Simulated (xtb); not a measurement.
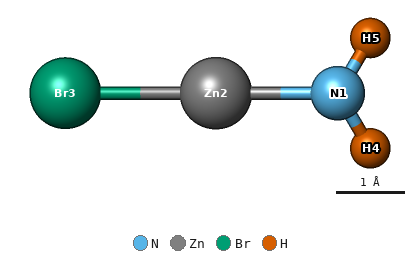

The starting structure (ball-and-stick view, seen on its broad side; atoms are numbered from 1 in the order of the input). Sticks mark near contacts. Bond lengths as drawn: Br–Zn 2.23 Å, H–N 1.01 Å and N–Zn 1.82 Å.

## Geometry relaxation, with input and output: ZnNH2Br (part 1 of 3)

ZnNH2Br, computed with GFN2-xTB (xtb 6.7.1).

The geometry comes from this level: PBE0-D4/def2-TZVP.

## Log
```
* xtb version 6.7.1
   ID    Z sym.   atoms
    1    7 N      1
    2   30 Zn     2
    3   35 Br     3
    4    1 H      4, 5

           -------------------------------------------------
          |                Calculation Setup                |
           -------------------------------------------------

          program call               : xtb mol.xyz --ohess vtight --gfn2 --parallel 1
          coordinate file            : mol.xyz
          omp threads                :                     1

           -------------------------------------------------
          |                 G F N 2 - x T B                 |
           -------------------------------------------------

      * Hamiltonian:
        H0-scaling (s, p, d)           1.850000    2.230000    2.230000
        zeta-weighting                 0.500000
      * Dispersion:
        s8                             2.700000
        a1                             0.520000
        a2                             5.000000
        s9                             5.000000
      * Repulsion:
        kExp                           1.500000    1.000000
        rExp                           1.000000
      * Coulomb:
        alpha                          2.000000
        third order                    shell-resolved
        anisotropic                    true
        a3                             3.000000
        a5                             4.000000
        cn-shift                       1.200000
        cn-exp                         4.000000
        max-rad                        5.000000

          ...................................................
          :                      SETUP                      :
          :.................................................:
          :  # basis functions                  20          :
          :  # atomic orbitals                  19          :
          :  # shells                            9          :
          :  # electrons                        16          :
          :  max. iterations                   250          :
          :  Hamiltonian                  GFN2-xTB          :
          :  restarted?                      false          :
          :  GBSA solvation                  false          :
          :  PC potential                    false          :
          :  electronic temp.          300.0000000     K    :
          :  accuracy                    1.0000000          :
          :  -> integral cutoff          0.2500000E+02      :
          :  -> integral neglect         0.1000000E-07      :
          :  -> SCF convergence          0.1000000E-05 Eh   :
          :  -> wf. convergence          0.1000000E-03 e    :
          :  Broyden damping             0.4000000          :
          :  net charge                          0          :
          :  unpaired electrons                  0          :
          ...................................................

 iter      E             dE          RMSdq      gap      omega  full diag
   1     -8.5132184 -0.851322E+01  0.123E+01    3.77       0.0  T
   2     -8.5226159 -0.939753E-02  0.559E+00    5.64       1.0  T
   3     -8.5550399 -0.324240E-01  0.559E+00    3.62       1.0  T
   4     -8.6356553 -0.806154E-01  0.165E+00    4.10       1.0  T
   5     -8.6372804 -0.162511E-02  0.925E-01    4.17       1.0  T
   6     -8.6377631 -0.482712E-03  0.556E-01    4.21       1.0  T
   7     -8.6378041 -0.410047E-04  0.411E-01    4.15       1.0  T
   8     -8.6381013 -0.297209E-03  0.116E-01    4.17       1.0  T
   9     -8.6381013  0.210979E-07  0.560E-02    4.18       1.0  T
  10     -8.6381033 -0.192351E-05  0.177E-02    4.17       2.5  T
  11     -8.6381033 -0.378860E-07  0.294E-03    4.17      15.2  T
  12     -8.6381033 -0.139623E-08  0.174E-03    4.17      25.7  T
  13     -8.6381033 -0.126047E-07  0.160E-03    4.17      28.0  T
  14     -8.6381033 -0.232065E-08  0.202E-04    4.17     220.9  T
  15     -8.6381033 -0.143778E-10  0.206E-05    4.17    2173.8  T

   *** convergence criteria satisfied after 15 iterations ***

         #    Occupation            Energy/Eh            Energy/eV
      -------------------------------------------------------------
         1        2.0000           -0.8412711             -22.8922
         2        2.0000           -0.6143564             -16.7175
         3        2.0000           -0.5350255             -14.5588
         4        2.0000           -0.5236282             -14.2486
         5        2.0000           -0.4506300             -12.2623
         6        2.0000           -0.4319081             -11.7528
         7        2.0000           -0.4308654             -11.7244
         8        2.0000           -0.3995907             -10.8734 (HOMO)
         9                         -0.2462384              -6.7005 (LUMO)
        10                         -0.0870186              -2.3679
        11                         -0.0828959              -2.2557
        12                          0.0391579               1.0655
        13                          0.0391581               1.0655
       ...                                ...                  ...
        19                          1.5112160              41.1223
      -------------------------------------------------------------
                  HL-Gap            0.1533523 Eh            4.1729 eV
             Fermi-level           -0.3229145 Eh           -8.7870 eV

 SCC (total)                   0 d,  0 h,  0 min,  0.004 sec
 SCC setup                      ...        0 min,  0.000 sec (  2.204%)
 Dispersion                     ...        0 min,  0.000 sec (  0.872%)
 classical contributions        ...        0 min,  0.000 sec (  0.198%)
 integral evaluation            ...        0 min,  0.000 sec ( 12.292%)
 iterations                     ...        0 min,  0.002 sec ( 64.011%)
 molecular gradient             ...        0 min,  0.001 sec ( 18.331%)
 printout                       ...        0 min,  0.000 sec (  1.760%)

         :::::::::::::::::::::::::::::::::::::::::::::::::::::
         ::                     SUMMARY                     ::
         :::::::::::::::::::::::::::::::::::::::::::::::::::::
         :: total energy              -8.591678958676 Eh    ::
         :: gradient norm              0.008221127411 Eh/a0 ::
         :: HOMO-LUMO gap              4.172927564687 eV    ::
         ::.................................................::
         :: SCC energy                -8.638103437805 Eh    ::
         :: -> isotropic ES            0.068353777161 Eh    ::
         :: -> anisotropic ES          0.002317011666 Eh    ::
         :: -> anisotropic XC         -0.009408784786 Eh    ::
         :: -> dispersion             -0.002099641845 Eh    ::
         :: repulsion energy           0.046424479128 Eh    ::
         :: add. restraining           0.000000000000 Eh    ::
         :: total charge               0.000000000000 e     ::
         :::::::::::::::::::::::::::::::::::::::::::::::::::::

      -----------------------------------------------------------
     |                   =====================                   |
     |                        A N C O P T                        |
     |                   =====================                   |
     |               Approximate Normal Coordinate               |
     |                Rational Function Optimizer                |
      -----------------------------------------------------------

          ...................................................
          :                      SETUP                      :
          :.................................................:
          :   optimization level         verytight          :
          :   max. optcycles                   200          :
          :   ANC micro-cycles                  20          :
          :   degrees of freedom                 9          :
          :.................................................:
          :   RF solver                   davidson          :
          :   write xtbopt.log                true          :
          :   linear?                        false          :
          :   energy convergence         0.1000000E-06 Eh   :
          :   grad. convergence          0.2000000E-03 Eh/α :
          :   maximum RF displ.          1.0000000          :
          :   Hlow (freq-cutoff)         0.1000000E-01      :
          :   Hmax (freq-cutoff)         5.0000000          :
          :   S6 in model hess.         20.0000000          :
          ...................................................

generating ANC from exact Hessian ...
Using Lindh-Hessian (1995)
 Shifting diagonal of input Hessian by    9.6434892706470984E-003
 Lowest  eigenvalues of input Hessian
    0.000000    0.000000    0.000000    0.000000    0.000000    0.000000
    0.010000    0.016057    0.065166    0.099698    0.118169    0.235604
    0.597567    1.276830    1.297693
 Highest eigenvalues
    0.099698    0.118169    0.235604    0.597567    1.276830    1.297693

........................................................................
.............................. CYCLE    1 ..............................
........................................................................

 iter      E             dE          RMSdq      gap      omega  full diag
   1     -8.6381033 -0.863810E+01  0.227E-05    4.17       0.0  T
   2     -8.6381033 -0.182965E-12  0.152E-05    4.17    2942.0  T
   3     -8.6381033 -0.596856E-12  0.951E-06    4.17    4703.5  T
     SCC iter.                  ...        0 min,  0.001 sec
     gradient                   ...        0 min,  0.001 sec
 * total energy  :    -8.5916790 Eh     change        0.6750156E-13 Eh
   gradient norm :     0.0082211 Eh/α   predicted     0.0000000E+00 (-100.00%)
   displ. norm   :     0.2685060 α      lambda       -0.1537183E-02
   maximum displ.:     0.2603248 α      in ANC's #2, #3, #6, ...

........................................................................
.............................. CYCLE    2 ..............................
........................................................................

 iter      E             dE          RMSdq      gap      omega  full diag
   1     -8.6382276 -0.863823E+01  0.103E+00    3.90       0.0  T
   2     -8.6382672 -0.396036E-04  0.540E-01    4.00       1.0  T
   3     -8.6378367  0.430571E-03  0.345E-01    3.89       1.0  T
   4     -8.6383705 -0.533851E-03  0.937E-02    3.98       1.0  T
   5     -8.6383815 -0.109357E-04  0.655E-02    3.98       1.0  T
   6     -8.6383835 -0.207193E-05  0.357E-02    3.98       1.3  T
   7     -8.6383842 -0.655325E-06  0.568E-03    3.98       7.9  T
   8     -8.6383842 -0.349045E-07  0.263E-03    3.98      17.0  T
   9     -8.6383842 -0.445351E-08  0.689E-04    3.98      64.9  T
  10     -8.6383842 -0.430594E-09  0.316E-04    3.98     141.5  T
     SCC iter.                  ...        0 min,  0.001 sec
     gradient                   ...        0 min,  0.001 sec
 * total energy  :    -8.5929137 Eh     change       -0.1234695E-02 Eh
   gradient norm :     0.0057037 Eh/α   predicted    -0.8240031E-03 ( -33.26%)
   displ. norm   :     0.3259368 α      lambda       -0.1176718E-02
   maximum displ.:     0.3240290 α      in ANC's #2, #6, #5, ...

........................................................................
.............................. CYCLE    3 ..............................
........................................................................

 iter      E             dE          RMSdq      gap      omega  full diag
   1     -8.6374001 -0.863740E+01  0.123E+00    3.63       0.0  T
   2     -8.6374273 -0.272263E-04  0.627E-01    3.73       1.0  T
   3     -8.6367824  0.644925E-03  0.421E-01    3.61       1.0  T
   4     -8.6375707 -0.788257E-03  0.109E-01    3.71       1.0  T
   5     -8.6375795 -0.885024E-05  0.712E-02    3.71       1.0  T
   6     -8.6375822 -0.271470E-05  0.420E-02    3.71       1.1  T
   7     -8.6375830 -0.798136E-06  0.769E-03    3.71       5.8  T
   8     -8.6375831 -0.627665E-07  0.338E-03    3.71      13.2  T
   9     -8.6375831 -0.106756E-07  0.402E-04    3.71     111.1  T
  10     -8.6375831 -0.173596E-09  0.113E-04    3.71     395.4  T
     SCC iter.                  ...        0 min,  0.001 sec
     gradient                   ...        0 min,  0.001 sec
 * total energy  :    -8.5936202 Eh     change       -0.7065268E-03 Eh
   gradient norm :     0.0076762 Eh/α   predicted    -0.6508624E-03 (  -7.88%)
   displ. norm   :     0.1205811 α      lambda       -0.3442956E-03
   maximum displ.:     0.1068400 α      in ANC's #2, #3, #5, ...

........................................................................
.............................. CYCLE    4 ..............................
........................................................................

 iter      E             dE          RMSdq      gap      omega  full diag
   1     -8.6390749 -0.863907E+01  0.452E-01    3.64       0.0  T
   2     -8.6390786 -0.372184E-05  0.245E-01    3.66       1.0  T
   3     -8.6390347  0.439028E-04  0.106E-01    3.64       1.0  T
   4     -8.6390848 -0.500569E-04  0.460E-02    3.66       1.0  T
   5     -8.6390876 -0.278459E-05  0.197E-02    3.66       2.3  T
   6     -8.6390877 -0.146934E-06  0.127E-02    3.66       3.5  T
   7     -8.6390878 -0.957866E-07  0.345E-03    3.66      13.0  T
   8     -8.6390878 -0.134538E-07  0.164E-03    3.66      27.3  T
   9     -8.6390878 -0.290447E-08  0.550E-04    3.66      81.3  T
  10     -8.6390878 -0.199568E-09  0.196E-04    3.66     228.3  T
     SCC iter.                  ...        0 min,  0.001 sec
     gradient                   ...        0 min,  0.001 sec
 * total energy  :    -8.5938828 Eh     change       -0.2626384E-03 Eh
   gradient norm :     0.0038210 Eh/α   predicted    -0.1746496E-03 ( -33.50%)
   displ. norm   :     0.1491324 α      lambda       -0.3442655E-03
   maximum displ.:     0.1147342 α      in ANC's #2, #3, #5, ...

........................................................................
.............................. CYCLE    5 ..............................
........................................................................
```

The xtb run behind this (5 atoms in its input) took 0.11 s (wall time) on one thread of Arm Neoverse N1. Launch command: `xtb mol.xyz --ohess vtight --gfn2 --parallel 1 | tee out.txt`. The host was shared with other jobs, which can slow a run.
